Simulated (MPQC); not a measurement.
**BeN2H4 (Be(NH2)2) at MP2/TZ (Dunning)**

Aim: the energy difference between two shapes of BeN2H4 (Be(NH2)2) at MP2/TZ (Dunning), from 2 runs. 

The calculation is run with MPQC 2.3.1.

## (1) The structure to begin with

BeN2H4: 7 atoms, total charge 0, spin state singlet. SMILES: `[NH2][Be][NH2]`. The shape comes from GFN2-xTB, which is rough for such elements, and wasn't checked as a minimum.

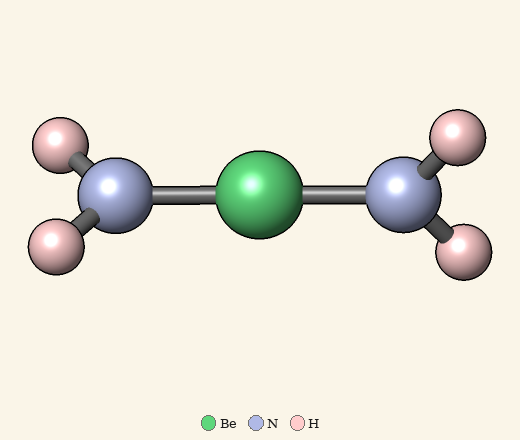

The structure, seen from a chosen angle (beryllium green, nitrogen light blue, hydrogen pink).

## (2) The energy at MP2/TZ (Dunning)

File run.in:

```
molecule<Molecule>: (
  symmetry = auto
  unit = angstrom
  { atoms geometry } = {
    Be [ 0.009720 -0.002900 0.000010 ]
    N  [ 0.002900 -0.014760 1.516170 ]
    H  [ 0.069230 0.782090 2.126100 ]
    H  [ -0.077220 -0.818110 2.115580 ]
    N  [ 0.002560 0.013490 -1.516060 ]
    H  [ 0.796720 -0.049000 -2.129820 ]
    H  [ -0.803910 0.089200 -2.111980 ]
  }
)
basis<GaussianBasisSet>: (
  name = "TZ (Dunning)"
  molecule = $:molecule
)
mpqc: (
  checkpoint = no
  savestate = no
  restart = no
  do_energy = yes
  do_gradient = no
  optimize = no
  mole<MBPT2>: (
    molecule = $:molecule
    basis = $:basis
    memory = 1000000000
    method = mp
    nfzc = 2
    reference<CLHF>: (
      molecule = $:molecule
      basis = $:basis
      total_charge = 0
      memory = 1000000000
      print_evals = yes
      maxiter = 60
      guess_wavefunction<CLHF>: (
        molecule = $:molecule
        total_charge = 0
        memory = 1000000000
        value_accuracy = 1e-3
        basis<GaussianBasisSet>: (
          name = "3-21G"
          molecule = $:molecule
        )
      )
    )
  )
)
```

On the command line:

```
$ mpqc run.in > run.out
```

What it wrote:

```text
MPQC: Massively Parallel Quantum Chemistry
[...]
      CLSCF::init: total charge = 0
[...]
      nbasis = 35
[...]
      iter     1 energy = -124.2063856818 delta = 1.60357e-01
[...]
  LUMO is    12   A =   0.100509
  total scf energy = -125.8701914406
[...]
  MP2 correlation energy [au]:         -0.264641134491
  MP2 energy [au]:                   -126.134832575051
Value of the MolecularEnergy: -126.1348325751
[...]
        symmetry = c1
[...]
```

It took 4.8 s on 1 thread of Arm Neoverse V1, shared host; peak memory 0.11 GiB.

## (3) The distorted shape, same level

File job.in:

```
molecule<Molecule>: (
  symmetry = auto
  unit = angstrom
  { atoms geometry } = {
    Be [ -0.054917 0.010851 0.026572 ]
    N  [ 0.050114 -0.063703 1.522032 ]
    H  [ 0.079119 0.813033 2.122158 ]
    H  [ -0.070484 -0.938727 2.110407 ]
    N  [ -0.026054 0.025594 -1.531131 ]
    H  [ 0.818454 0.029309 -2.105560 ]
    H  [ -0.742823 0.027124 -2.156053 ]
  }
)
basis<GaussianBasisSet>: (
  name = "TZ (Dunning)"
  molecule = $:molecule
)
mpqc: (
  checkpoint = no
  savestate = no
  restart = no
  do_energy = yes
  do_gradient = no
  optimize = no
  mole<MBPT2>: (
    molecule = $:molecule
    basis = $:basis
    memory = 1000000000
    method = mp
    nfzc = 2
    reference<CLHF>: (
      molecule = $:molecule
      basis = $:basis
      total_charge = 0
      memory = 1000000000
      print_evals = yes
      maxiter = 60
      guess_wavefunction<CLHF>: (
        molecule = $:molecule
        total_charge = 0
        memory = 1000000000
        value_accuracy = 1e-3
        basis<GaussianBasisSet>: (
          name = "3-21G"
          molecule = $:molecule
        )
      )
    )
  )
)
```

On the command line:

```
$ mpqc job.in > job.out
```

What it wrote:

```text
MPQC: Massively Parallel Quantum Chemistry
[...]
      CLSCF::init: total charge = 0
[...]
      nbasis = 35
[...]
      iter     1 energy = -124.1703761263 delta = 1.60455e-01
[...]
  LUMO is    12   A =   0.097539
  total scf energy = -125.8584848670
[...]
  MP2 correlation energy [au]:         -0.267428975891
  MP2 energy [au]:                   -126.125913842909
Value of the MolecularEnergy: -126.1259138429
[...]
        symmetry = c1
[...]
```

Wall time 6 s (1 thread of Arm Neoverse V1, shared host); peak memory 0.14 GiB.

## (4) What came out

Level: MP2/TZ (Dunning), 2 core orbitals frozen.

| quantity | value |
| --- | --- |
| first shape: total energy | -126.13483 Eh |
| first shape: HOMO energy (Hartree–Fock orbitals) | -10.35 eV |
| first shape: LUMO energy (Hartree–Fock orbitals) | 2.73 eV |
| first shape: HOMO–LUMO gap (Hartree–Fock orbitals) | 13.09 eV |
| first shape: correlation energy (2 core orbitals frozen) | -264.6 mEh |
| distorted shape: total energy | -126.12591 Eh |
| distorted shape: HOMO energy (Hartree–Fock orbitals) | -10.25 eV |
| distorted shape: LUMO energy (Hartree–Fock orbitals) | 2.65 eV |
| distorted shape: HOMO–LUMO gap (Hartree–Fock orbitals) | 12.90 eV |
| distorted shape: correlation energy (2 core orbitals frozen) | -267.4 mEh |
| energy change with the atoms displaced | 0.243 eV |

With the atoms displaced the energy rises by 0.24 eV (5.6 kcal/mol). The first shape isn't relaxed at this level, so the change isn't measured from a minimum.
